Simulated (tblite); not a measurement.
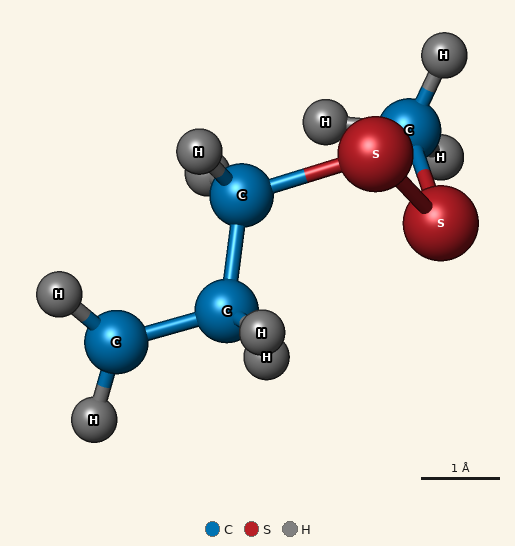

**Figure 1.** The starting structure (ball-and-stick view, seen at a tilt).

# C₄H₉S₂: geometry relaxation (part 1 of 2)

The run: geometry relaxation of C₄H₉S₂, multiplicity 2. Method and program: GFN2-xTB geometry optimisation, gas phase (tblite 0.8.0).

It belongs to a series of runs on one base structure; here: H removed from sp3 C.

## Input file
```
{"job": {"kind": "relax", "xc": "GFN2-xTB", "basis": "xTB"}, "charge": 0, "multiplicity": 2}
C     -2.682100    -0.309100    -0.215200
C     -1.544700    -0.174700     0.723900
C     -0.513400     0.855000     0.262100
S      0.839800     1.107900     1.443000
S      1.875400    -0.677100     1.362400
C      2.951400    -0.402000    -0.074200
H     -3.214100    -1.249400    -0.297900
H     -3.139300     0.578300    -0.651400
H     -1.931300     0.092400     1.719100
H     -1.075500    -1.165700     0.833600
H     -0.108600     0.588800    -0.720100
H     -1.017300     1.827900     0.140000
H      3.608200     0.456500     0.112100
H      2.370600    -0.242200    -0.980500
H      3.576600    -1.278500    -0.218700
```

The first line tells a small driver script what to run in tblite; the rest is the geometry in Å.

Hardware: 1 CPU thread, shared host.

Run as:
```bash
OMP_NUM_THREADS=1 python <driver script> task.json out
```

## What the program printed
```
step      E/eV     max force
  0    -532.41719    0.844
  1    -532.44890    0.419
  2    -532.46372    0.193
  3    -532.46817    0.189
  4    -532.47244    0.166
  5    -532.47516    0.127
  6    -532.47685    0.085
  7    -532.47786    0.093
  8    -532.47890    0.097
  9    -532.47982    0.070
 10    -532.48047    0.048
 11    -532.48085    0.055
 12    -532.48122    0.066
 13    -532.48173    0.071
 14    -532.48229    0.062
 15    -532.48272    0.050
 16    -532.48301    0.047
 17    -532.48325    0.045
 18    -532.48348    0.044
 19    -532.48368    0.039
 20    -532.48382    0.031
 21    -532.48393    0.025
 22    -532.48402    0.026
 23    -532.48411    0.022
 24    -532.48420    0.025
 25    -532.48429    0.027
 26    -532.48439    0.031
 27    -532.48453    0.038
 28    -532.48469    0.045
 29    -532.48489    0.049
 30    -532.48509    0.048
 31    -532.48527    0.037
 32    -532.48542    0.034
 33    -532.48556    0.035
 34    -532.48576    0.045
 35    -532.48602    0.057
 36    -532.48628    0.048
 37    -532.48648    0.030
 38    -532.48662    0.025
 39    -532.48675    0.029
 40    -532.48686    0.032
 41    -532.48694    0.020
 42    -532.48699    0.017
 43    -532.48704    0.019
 44    -532.48710    0.030
 45    -532.48717    0.032
 46    -532.48723    0.020
 47    -532.48727    0.021
 48    -532.48732    0.024
 49    -532.48739    0.027
 50    -532.48749    0.032
 51    -532.48760    0.033
 52    -532.48772    0.031
 53    -532.48785    0.034
 54    -532.48803    0.047
 55    -532.48836    0.054
 56    -532.48907    0.080
 57    -532.48960    0.123
 58    -532.48983    0.195
 59    -532.49165    0.206
 60    -532.49279    0.109
 61    -532.49067    0.226
 62    -532.49408    0.048
 63    -532.49322    0.281
 64    -532.49507    0.048
 65    -532.49559    0.048
 66    -532.49688    0.204
 67    -532.49756    0.052
 68    -532.49806    0.051
 69    -532.49984    0.178
 70    -532.50066    0.083
 71    -532.50117    0.074
 72    -532.50203    0.078
 73    -532.50251    0.063
 74    -532.50331    0.064
 75    -532.50407    0.057
 76    -532.50468    0.073
 77    -532.50508    0.089
 78    -532.50544    0.062
 79    -532.50583    0.074
 80    -532.50616    0.045
 81    -532.50647    0.080
 82    -532.50673    0.049
 83    -532.50710    0.051
 84    -532.50763    0.048
 85    -532.50787    0.042
 86    -532.50807    0.029
 87    -532.50820    0.030
 88    -532.50830    0.026
 89    -532.50838    0.025
 90    -532.50844    0.022
 91    -532.50850    0.021
 92    -532.50853    0.017
 93    -532.50855    0.009
```

## Trajectory as extended XYZ (Å, eV, eV/Å), 32 of the 94 frames kept, from step=0 to step=93
```
15
Properties=species:S:1:pos:R:3:forces:R:3 step=0 energy=-532.41719
C    -2.6821   -0.3091   -0.2152   -0.2610   0.2570  -0.0810
C    -1.5447   -0.1747    0.7239   -0.1340  -0.6060  -0.2340
C    -0.5134    0.8550    0.2621   -0.7290   0.1830  -0.3830
S     0.8398    1.1079    1.4430    0.3450  -0.3460   0.0460
S     1.8754   -0.6771    1.3624   -0.3330   0.3820  -0.0830
C     2.9514   -0.4020   -0.0742    0.4950   0.2960  -0.2320
H    -3.2141   -1.2494   -0.2979    0.2300   0.3450   0.0070
H    -3.1393    0.5783   -0.6514    0.2540  -0.4290   0.1730
H    -1.9313    0.0924    1.7191    0.1670   0.1680   0.0330
H    -1.0755   -1.1657    0.8336    0.0530   0.2440   0.0470
H    -0.1086    0.5888   -0.7201    0.0670  -0.0800   0.2000
H    -1.0173    1.8279    0.1400    0.3280  -0.1770   0.2120
H     3.6082    0.4565    0.1121   -0.2750  -0.1730  -0.0120
H     2.3706   -0.2422   -0.9805   -0.0840   0.0330   0.1340
H     3.5766   -1.2785   -0.2187   -0.1230  -0.0980   0.1730
15
Properties=species:S:1:pos:R:3:forces:R:3 step=3 energy=-532.46817
C    -2.6886   -0.3051   -0.2126   -0.0180  -0.0330   0.0570
C    -1.5544   -0.1898    0.7156    0.0300   0.0280   0.0600
C    -0.5398    0.8513    0.2508    0.0390  -0.0510   0.0450
S     0.8490    1.0927    1.4406   -0.1550   0.0080  -0.1070
S     1.8621   -0.6604    1.3534   -0.0030  -0.0350  -0.1380
C     2.9655   -0.3958   -0.0840   -0.0400  -0.0100   0.0220
H    -3.2060   -1.2368   -0.2997   -0.0490  -0.0840  -0.0690
H    -3.1306    0.5671   -0.6477    0.0140   0.0830  -0.0540
H    -1.9202    0.1001    1.7168    0.1040   0.0610  -0.0200
H    -1.0689   -1.1608    0.8359    0.0690  -0.0310   0.0090
H    -0.1053    0.5837   -0.7119    0.0020  -0.0750   0.0040
H    -1.0058    1.8289    0.1514    0.0380   0.0780   0.1040
H     3.6013    0.4575    0.1129    0.0320   0.1030   0.0030
H     2.3665   -0.2394   -0.9746   -0.0300   0.0400  -0.0210
H     3.5709   -1.2854   -0.2085   -0.0350  -0.0820   0.1040
15
Properties=species:S:1:pos:R:3:forces:R:3 step=6 energy=-532.47685
C    -2.6945   -0.3068   -0.2054   -0.0340  -0.0050   0.0270
C    -1.5543   -0.1930    0.7175    0.0180   0.0000  -0.0030
C    -0.5440    0.8473    0.2495    0.0370   0.0460  -0.0340
S     0.8367    1.0893    1.4301    0.0270   0.0300   0.0510
S     1.8555   -0.6602    1.3366   -0.0540  -0.0640   0.0130
C     2.9673   -0.3929   -0.0861   -0.0090   0.0390   0.0000
H    -3.2083   -1.2410   -0.3089   -0.0070  -0.0100  -0.0490
H    -3.1243    0.5703   -0.6515    0.0460  -0.0270   0.0030
H    -1.9050    0.1099    1.7166    0.0250   0.0130   0.0640
H    -1.0595   -1.1620    0.8379   -0.0110   0.0160   0.0050
H    -0.1055    0.5737   -0.7092   -0.0480  -0.0100  -0.0500
H    -0.9971    1.8354    0.1666    0.0030  -0.0410   0.0020
H     3.6012    0.4666    0.1127   -0.0110  -0.0440  -0.0240
H     2.3638   -0.2343   -0.9749    0.0600   0.0030  -0.0360
H     3.5636   -1.2943   -0.1930   -0.0410   0.0550   0.0320
15
Properties=species:S:1:pos:R:3:forces:R:3 step=9 energy=-532.47982
C    -2.6994   -0.3087   -0.1976    0.0290   0.0040   0.0450
C    -1.5526   -0.1922    0.7196   -0.0230   0.0140   0.0290
C    -0.5407    0.8485    0.2465   -0.0420  -0.0550   0.0130
S     0.8354    1.0907    1.4321    0.0420  -0.0540   0.0070
S     1.8458   -0.6673    1.3309   -0.0430   0.0460  -0.0110
C     2.9640   -0.3888   -0.0858   -0.0450  -0.0260   0.0120
H    -3.2099   -1.2442   -0.3191    0.0420   0.0330  -0.0130
H    -3.1163    0.5690   -0.6533    0.0180  -0.0170  -0.0040
H    -1.8952    0.1146    1.7232    0.0280  -0.0160  -0.0150
H    -1.0574   -1.1607    0.8394   -0.0100   0.0080   0.0100
H    -0.1118    0.5692   -0.7154   -0.0150   0.0310  -0.0170
H    -0.9946    1.8346    0.1717   -0.0210   0.0170  -0.0430
H     3.6010    0.4664    0.1104    0.0010   0.0140   0.0310
H     2.3707   -0.2318   -0.9808    0.0220   0.0030  -0.0370
H     3.5563   -1.2914   -0.1831    0.0150  -0.0030  -0.0050
15
Properties=species:S:1:pos:R:3:forces:R:3 step=12 energy=-532.48122
C    -2.7000   -0.3083   -0.1898   -0.0030   0.0190  -0.0020
C    -1.5526   -0.1917    0.7234    0.0180  -0.0100   0.0100
C    -0.5426    0.8466    0.2455    0.0010   0.0330   0.0010
S     0.8370    1.0874    1.4328   -0.0510   0.0220  -0.0360
S     1.8370   -0.6683    1.3268    0.0120  -0.0310  -0.0210
C     2.9597   -0.3883   -0.0851    0.0250  -0.0040  -0.0180
H    -3.2058   -1.2430   -0.3257    0.0350  -0.0120   0.0020
H    -3.1100    0.5667   -0.6548    0.0050   0.0190  -0.0100
H    -1.8877    0.1158    1.7271   -0.0030   0.0010   0.0340
H    -1.0574   -1.1596    0.8415    0.0020  -0.0200   0.0150
H    -0.1171    0.5703   -0.7196   -0.0080   0.0150   0.0200
H    -0.9951    1.8343    0.1696   -0.0150  -0.0080  -0.0220
H     3.5995    0.4663    0.1128   -0.0340  -0.0100   0.0370
H     2.3768   -0.2303   -0.9875    0.0050  -0.0040  -0.0020
H     3.5540   -1.2901   -0.1787    0.0120  -0.0110  -0.0080
15
Properties=species:S:1:pos:R:3:forces:R:3 step=15 energy=-532.48272
C    -2.7000   -0.3045   -0.1799   -0.0180  -0.0040  -0.0210
C    -1.5511   -0.1918    0.7308   -0.0080   0.0030  -0.0090
C    -0.5466    0.8478    0.2452   -0.0010   0.0310  -0.0230
S     0.8317    1.0861    1.4273    0.0230   0.0440   0.0070
S     1.8276   -0.6731    1.3173   -0.0150  -0.0330  -0.0210
C     2.9578   -0.3901   -0.0872    0.0290   0.0010  -0.0080
H    -3.1928   -1.2429   -0.3328    0.0120  -0.0250   0.0010
H    -3.1015    0.5675   -0.6583    0.0100   0.0150   0.0110
H    -1.8791    0.1165    1.7366   -0.0110   0.0020   0.0230
H    -1.0573   -1.1616    0.8472    0.0010   0.0140   0.0040
H    -0.1243    0.5751   -0.7214    0.0100  -0.0330  -0.0070
H    -1.0002    1.8341    0.1618   -0.0330   0.0020   0.0250
H     3.5917    0.4654    0.1240   -0.0120  -0.0090   0.0110
H     2.3851   -0.2294   -0.9962    0.0030  -0.0100   0.0220
H     3.5547   -1.2911   -0.1759    0.0110   0.0030  -0.0140
15
Properties=species:S:1:pos:R:3:forces:R:3 step=18 energy=-532.48348
C    -2.7011   -0.3035   -0.1771    0.0180  -0.0110   0.0100
C    -1.5514   -0.1906    0.7337   -0.0050   0.0200   0.0060
C    -0.5486    0.8509    0.2434   -0.0060  -0.0200   0.0180
S     0.8322    1.0897    1.4244    0.0300  -0.0220  -0.0230
S     1.8208   -0.6781    1.3098   -0.0320   0.0220  -0.0140
C     2.9593   -0.3917   -0.0884   -0.0190  -0.0140   0.0210
H    -3.1852   -1.2458   -0.3362    0.0020   0.0030  -0.0080
H    -3.0967    0.5697   -0.6585   -0.0060  -0.0090   0.0110
H    -1.8763    0.1168    1.7426   -0.0060   0.0000  -0.0310
H    -1.0571   -1.1605    0.8503    0.0010   0.0250  -0.0050
H    -0.1267    0.5735   -0.7227   -0.0050  -0.0070   0.0090
H    -1.0071    1.8349    0.1611   -0.0130   0.0060   0.0120
H     3.5873    0.4647    0.1309    0.0180   0.0090   0.0040
H     2.3892   -0.2302   -0.9981    0.0010  -0.0020  -0.0020
H     3.5571   -1.2916   -0.1766    0.0210  -0.0010  -0.0090
15
Properties=species:S:1:pos:R:3:forces:R:3 step=21 energy=-532.48393
C    -2.7005   -0.3037   -0.1748    0.0040   0.0000  -0.0050
C    -1.5518   -0.1885    0.7358    0.0080  -0.0070   0.0010
C    -0.5506    0.8522    0.2436    0.0030   0.0090   0.0080
S     0.8355    1.0906    1.4197   -0.0090   0.0070  -0.0200
S     1.8129   -0.6804    1.3034    0.0030  -0.0200   0.0000
C     2.9594   -0.3936   -0.0874    0.0060   0.0040  -0.0040
H    -3.1799   -1.2474   -0.3394    0.0000   0.0040  -0.0070
H    -3.0943    0.5697   -0.6572   -0.0170  -0.0120   0.0060
H    -1.8758    0.1176    1.7440   -0.0190   0.0160   0.0010
H    -1.0566   -1.1570    0.8519    0.0130  -0.0040   0.0020
H    -0.1293    0.5716   -0.7221   -0.0190   0.0120   0.0100
H    -1.0125    1.8352    0.1622    0.0150  -0.0050   0.0030
H     3.5857    0.4642    0.1358    0.0000  -0.0140  -0.0020
H     2.3924   -0.2310   -0.9992    0.0090   0.0010  -0.0020
H     3.5608   -1.2916   -0.1779    0.0010   0.0090   0.0080
15
Properties=species:S:1:pos:R:3:forces:R:3 step=24 energy=-532.48420
C    -2.6990   -0.3043   -0.1740   -0.0030  -0.0040  -0.0120
C    -1.5513   -0.1878    0.7377   -0.0100  -0.0050   0.0030
C    -0.5516    0.8534    0.2451   -0.0080   0.0020  -0.0120
S     0.8371    1.0915    1.4142    0.0130   0.0010   0.0180
S     1.8084   -0.6839    1.2993    0.0120  -0.0030  -0.0050
C     2.9597   -0.3947   -0.0871    0.0070  -0.0020  -0.0070
H    -3.1767   -1.2479   -0.3425    0.0030  -0.0110  -0.0020
H    -3.0957    0.5681   -0.6553   -0.0140   0.0050   0.0050
H    -1.8783    0.1205    1.7442   -0.0090   0.0040   0.0060
H    -1.0543   -1.1553    0.8533    0.0050  -0.0040   0.0140
H    -0.1337    0.5723   -0.7209   -0.0050   0.0060  -0.0240
H    -1.0137    1.8355    0.1635    0.0040   0.0180   0.0050
H     3.5853    0.4625    0.1387   -0.0010   0.0020   0.0060
H     2.3958   -0.2312   -1.0004    0.0060   0.0020  -0.0060
H     3.5636   -1.2906   -0.1774    0.0000  -0.0100   0.0080
15
Properties=species:S:1:pos:R:3:forces:R:3 step=27 energy=-532.48453
C    -2.6975   -0.3061   -0.1756    0.0020  -0.0090   0.0040
C    -1.5524   -0.1874    0.7401   -0.0030   0.0240  -0.0080
C    -0.5537    0.8555    0.2453    0.0050  -0.0040   0.0000
S     0.8411    1.0924    1.4100   -0.0080  -0.0340   0.0010
S     1.8055   -0.6886    1.2937    0.0020   0.0270  -0.0020
C     2.9616   -0.3965   -0.0879    0.0000  -0.0060   0.0040
H    -3.1724   -1.2506   -0.3465    0.0070  -0.0130  -0.0030
H    -3.1008    0.5666   -0.6514   -0.0030  -0.0010   0.0120
H    -1.8839    0.1247    1.7448    0.0090  -0.0150  -0.0170
H    -1.0508   -1.1534    0.8579   -0.0250   0.0240   0.0160
H    -0.1403    0.5746   -0.7231   -0.0030   0.0100  -0.0090
H    -1.0141    1.8389    0.1664   -0.0010   0.0060   0.0080
H     3.5850    0.4605    0.1432    0.0060   0.0130   0.0040
H     2.4012   -0.2313   -1.0029    0.0090  -0.0030  -0.0080
H     3.5672   -1.2913   -0.1755    0.0020  -0.0170  -0.0020
15
Properties=species:S:1:pos:R:3:forces:R:3 step=30 energy=-532.48509
C    -2.6952   -0.3103   -0.1778   -0.0110   0.0020   0.0090
C    -1.5547   -0.1835    0.7426    0.0040   0.0080  -0.0170
C    -0.5571    0.8595    0.2447    0.0050   0.0150  -0.0010
S     0.8455    1.0885    1.4035   -0.0470   0.0040  -0.0110
S     1.8011   -0.6936    1.2836    0.0040  -0.0210   0.0080
C     2.9661   -0.4001   -0.0893    0.0160   0.0090   0.0020
H    -3.1627   -1.2579   -0.3544    0.0180  -0.0040  -0.0010
H    -3.1102    0.5635   -0.6424    0.0010  -0.0150   0.0100
H    -1.8918    0.1301    1.7442    0.0070   0.0120  -0.0060
H    -1.0494   -1.1462    0.8693   -0.0250   0.0130  -0.0040
H    -0.1529    0.5812   -0.7292    0.0040   0.0120   0.0200
H    -1.0143    1.8457    0.1728    0.0010  -0.0180   0.0100
H     3.5847    0.4585    0.1518    0.0090  -0.0120  -0.0170
H     2.4132   -0.2322   -1.0090    0.0190  -0.0120   0.0080
H     3.5731   -1.2951   -0.1719   -0.0050   0.0100  -0.0100
15
Properties=species:S:1:pos:R:3:forces:R:3 step=33 energy=-532.48556
C    -2.6947   -0.3139   -0.1778   -0.0130   0.0040   0.0080
C    -1.5567   -0.1789    0.7432   -0.0140  -0.0120   0.0140
C    -0.5599    0.8636    0.2442   -0.0190  -0.0060  -0.0040
S     0.8442    1.0851    1.3974    0.0100   0.0020   0.0260
S     1.7973   -0.6997    1.2755   -0.0030  -0.0010  -0.0040
C     2.9711   -0.4026   -0.0897   -0.0010  -0.0040   0.0050
H    -3.1519   -1.2649   -0.3614    0.0160  -0.0080  -0.0030
H    -3.1182    0.5594   -0.6339   -0.0190   0.0020  -0.0110
H    -1.8970    0.1367    1.7427    0.0010   0.0340   0.0060
H    -1.0512   -1.1390    0.8781    0.0050  -0.0230  -0.0170
H    -0.1624    0.5882   -0.7323    0.0190   0.0060  -0.0050
H    -1.0151    1.8501    0.1795   -0.0150   0.0130  -0.0010
H     3.5866    0.4560    0.1568    0.0220  -0.0040  -0.0120
H     2.4258   -0.2344   -1.0134    0.0010  -0.0050   0.0010
H     3.5778   -1.2975   -0.1702    0.0100   0.0020  -0.0030
15
Properties=species:S:1:pos:R:3:forces:R:3 step=36 energy=-532.48628
C    -2.6973   -0.3188   -0.1762   -0.0090  -0.0010   0.0140
C    -1.5626   -0.1737    0.7463   -0.0020   0.0130   0.0140
C    -0.5675    0.8699    0.2430    0.0140  -0.0080   0.0180
S     0.8425    1.0797    1.3924    0.0340  -0.0270   0.0190
S     1.7911   -0.7098    1.2619   -0.0030   0.0450  -0.0160
C     2.9799   -0.4071   -0.0896   -0.0040  -0.0130  -0.0090
H    -3.1307   -1.2779   -0.3734    0.0000  -0.0040  -0.0190
H    -3.1359    0.5521   -0.6222   -0.0260  -0.0030  -0.0160
H    -1.9055    0.1548    1.7410    0.0060   0.0030  -0.0010
H    -1.0542   -1.1314    0.8884   -0.0020  -0.0020  -0.0070
H    -0.1739    0.6013   -0.7371    0.0040  -0.0010   0.0010
H    -1.0194    1.8589    0.1905   -0.0180   0.0010  -0.0140
H     3.5947    0.4503    0.1617    0.0120   0.0050   0.0080
H     2.4465   -0.2395   -1.0198   -0.0230   0.0110  -0.0070
H     3.5878   -1.3009   -0.1683    0.0190  -0.0190   0.0150
15
Properties=species:S:1:pos:R:3:forces:R:3 step=39 energy=-532.48675
C    -2.7007   -0.3205   -0.1735   -0.0080   0.0040   0.0030
C    -1.5657   -0.1704    0.7485    0.0030   0.0060  -0.0100
C    -0.5700    0.8728    0.2439    0.0100   0.0110   0.0060
S     0.8436    1.0753    1.3933   -0.0100   0.0270  -0.0050
S     1.7891   -0.7109    1.2546    0.0180  -0.0180  -0.0020
C     2.9848   -0.4099   -0.0911    0.0140   0.0060  -0.0150
H    -3.1197   -1.2842   -0.3812    0.0020   0.0090  -0.0170
H    -3.1475    0.5475   -0.6187   -0.0110  -0.0170   0.0010
H    -1.9083    0.1644    1.7408    0.0030  -0.0140   0.0080
H    -1.0570   -1.1283    0.8919   -0.0100   0.0180   0.0050
H    -0.1779    0.6080   -0.7383   -0.0020  -0.0080   0.0200
H    -1.0233    1.8621    0.1938    0.0070  -0.0170  -0.0030
H     3.6001    0.4471    0.1637   -0.0070  -0.0110  -0.0020
H     2.4541   -0.2411   -1.0232   -0.0010   0.0040   0.0020
H     3.5940   -1.3041   -0.1660   -0.0070   0.0000   0.0100
15
Properties=species:S:1:pos:R:3:forces:R:3 step=42 energy=-532.48699
C    -2.7030   -0.3220   -0.1718   -0.0010   0.0020  -0.0030
C    -1.5680   -0.1668    0.7496   -0.0100  -0.0030   0.0070
C    -0.5711    0.8757    0.2455   -0.0110  -0.0050  -0.0030
S     0.8447    1.0749    1.3916    0.0040   0.0040  -0.0050
S     1.7885   -0.7138    1.2480    0.0010   0.0030   0.0070
C     2.9893   -0.4120   -0.0932   -0.0070   0.0010   0.0080
H    -3.1112   -1.2881   -0.3894    0.0100   0.0050  -0.0090
H    -3.1577    0.5425   -0.6150   -0.0080   0.0030   0.0030
H    -1.9112    0.1696    1.7411   -0.0020  -0.0080   0.0070
H    -1.0591   -1.1233    0.8961    0.0010  -0.0020   0.0030
H    -0.1823    0.6116   -0.7376    0.0100  -0.0130   0.0030
H    -1.0253    1.8639    0.1967    0.0070   0.0110  -0.0020
H     3.6031    0.4441    0.1661    0.0030   0.0040  -0.0060
H     2.4606   -0.2418   -1.0261    0.0120  -0.0020  -0.0040
H     3.5983   -1.3067   -0.1631   -0.0090   0.0010  -0.0070
15
Properties=species:S:1:pos:R:3:forces:R:3 step=45 energy=-532.48717
C    -2.7049   -0.3230   -0.1706    0.0020  -0.0010   0.0020
C    -1.5717   -0.1640    0.7521    0.0050   0.0040   0.0080
C    -0.5744    0.8782    0.2462    0.0090  -0.0040   0.0050
S     0.8459    1.0750    1.3880    0.0040  -0.0170   0.0000
S     1.7871   -0.7167    1.2426   -0.0120   0.0290   0.0040
C     2.9926   -0.4138   -0.0938   -0.0030  -0.0020   0.0020
H    -3.1003   -1.2916   -0.3993    0.0060  -0.0100  -0.0100
H    -3.1686    0.5384   -0.6101   -0.0020   0.0170   0.0070
H    -1.9150    0.1735    1.7430   -0.0090   0.0010   0.0030
H    -1.0607   -1.1188    0.9015   -0.0010  -0.0090  -0.0040
H    -0.1858    0.6132   -0.7367   -0.0040  -0.0100  -0.0020
H    -1.0255    1.8680    0.1994    0.0030   0.0020  -0.0070
H     3.6062    0.4417    0.1680    0.0050   0.0050   0.0000
H     2.4702   -0.2431   -1.0300   -0.0030   0.0000  -0.0020
H     3.6008   -1.3089   -0.1617    0.0000  -0.0050  -0.0040
```

Cost: the GFN2-xTB geometry optimisation behind this (15 atoms in its input) took 0.53 s (wall time) on one thread of Arm Neoverse V1, with a peak memory of 0.18 GiB. The machine was shared, so the time is rough.
